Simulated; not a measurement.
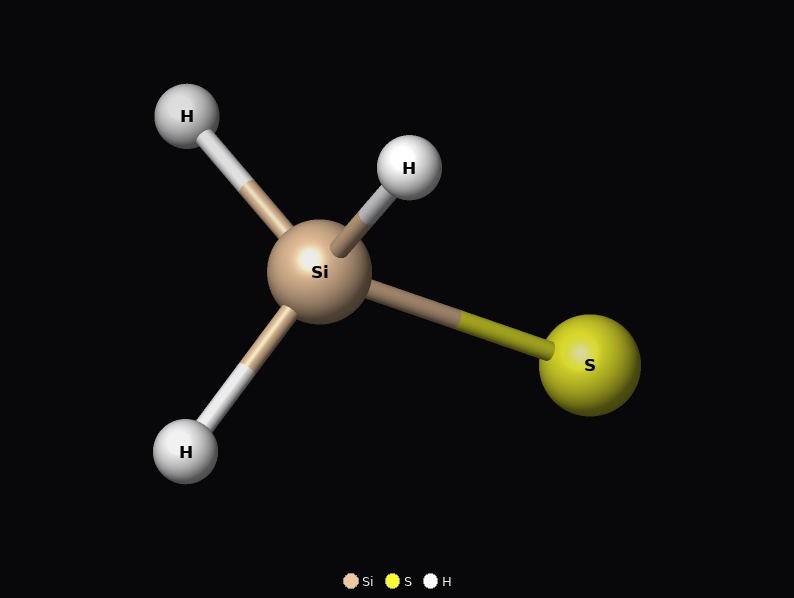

Charge 0, doublet. The geometry was computed by an optimisation with PBE-D4/def2-SVP. No frequency run is at hand to confirm it as a minimum. Properties computed with UKS PBE-D4/def2-SVP.

What is the dipole moment?

1.06 D.

What is the ⟨S²⟩ of the determinant?

0.753.

Cost: the run behind this (5 atoms in its input) took 28 s on 2 threads (processor not recorded). The program was a development build.
